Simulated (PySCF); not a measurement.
# Single-point calculation, with input and output: GeN

The run: single-point calculation of GeN, multiplicity 2. Method and program: UHF/sbkjc, polarizability (PySCF 2.14.0).

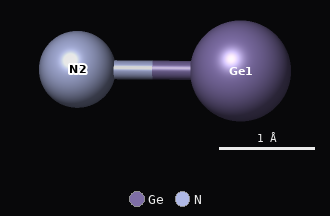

Fig. 1: The input geometry (ball-and-stick view, seen on its broad side; atoms are numbered from 1 in the order of the input). Sticks mark near contacts. Bond lengths as drawn: Ge–N 1.72 Å.

## Input
```python
from pyscf import gto, scf
from pyscf.prop.polarizability import uhf as pol

mol = gto.M(
    atom='Ge 0 0 0; N 0 0 1.724',
    basis='sbkjc',
    ecp={'Ge': 'sbkjc', 'N': 'sbkjc'},
    charge=0,
    spin=1,
    verbose=3,
)
mf = scf.UHF(mol)
mf = mf.density_fit(auxbasis='def2-universal-jkfit')
mf.kernel()
print('polarizability (a.u.)')
print(pol.Polarizability(mf).polarizability().round(4))
mf.dip_moment()
print('orbital energies (hartree):', [e[max(0, n-3):n+3].round(4) for e, n in zip(mf.mo_energy, mol.nelec)])
```

Run as:
```bash
OMP_NUM_THREADS=1 python input.py
```

## The program's output
```
WARN: HOMO -0.0719574669188248 >= LUMO -0.0719574669188248

converged SCF energy = -13.2391488915085  <S^2> = 0.93514047  2S+1 = 2.1772831
polarizability (a.u.)
[[ 1.4003 -0.      0.    ]
 [-0.      1.4003 -0.    ]
 [ 0.     -0.     35.4134]]
Dipole moment(X, Y, Z, Debye): -0.00000,  0.00000, -3.41583
orbital energies (hartree): [array([-0.4528, -0.3592, -0.3592,  0.0368,  0.0368,  0.118 ]), array([-0.507 , -0.4177, -0.4177,  0.0035,  0.0384,  0.0384])]
```

## Key numbers

- outcome: converged
- SCF energy: −13.239149 hartree
- ⟨S²⟩: 0.935
- dipole moment: 3.42 D
- hardware: 1 CPU thread, shared host
- wall time: 0.75 s

## Notes

⟨S²⟩ is 0.94 against 0.75 for a pure state: the solution is spin-contaminated.

Hardware used: one thread of Arm Neoverse V2. The machine was shared with other jobs.
